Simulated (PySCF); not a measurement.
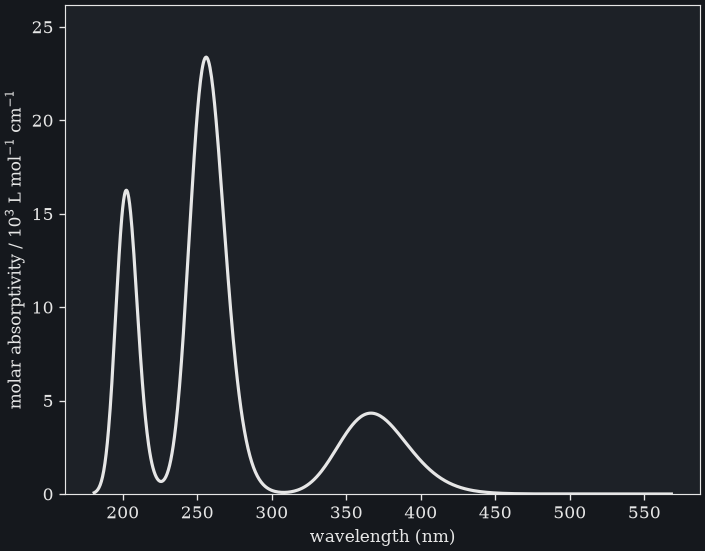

Computed absorption of C₆H₇BSi, SMILES BC#C/C=C(/[SiH3])C#C. Vertical TDDFT excitations, CAM-B3LYP/def2-SVPD with PySCF, at a GFN2-xTB geometry (no frequency check), gas phase. The lowest 8 singlet states are shown; each is broadened by a Gaussian of 1/e half-width 0.30 eV.

Q: Which of the computed transitions is the brightest, and what character does the calculation give it?

A: S4 at 4.86 eV (255 nm), f = 0.403, mainly HOMO → LUMO+1 (66 %).

Q: Where is the maximum of the broadened curve, and how high is it?

A: At about 4.8 eV (256 nm), with ε near 23000 L mol⁻¹ cm⁻¹.

Caveats: the tight-binding geometry is rougher than a DFT one and adds to the error; core orbitals are frozen in the response.

Time and hardware: the TDDFT CAM-B3LYP/def2-SVPD run behind this (15 atoms in its input) took 97 s (wall time) on one thread of Intel Xeon at 2.7 GHz, with a peak memory of 1 GiB. The host was shared, so the time is rough.
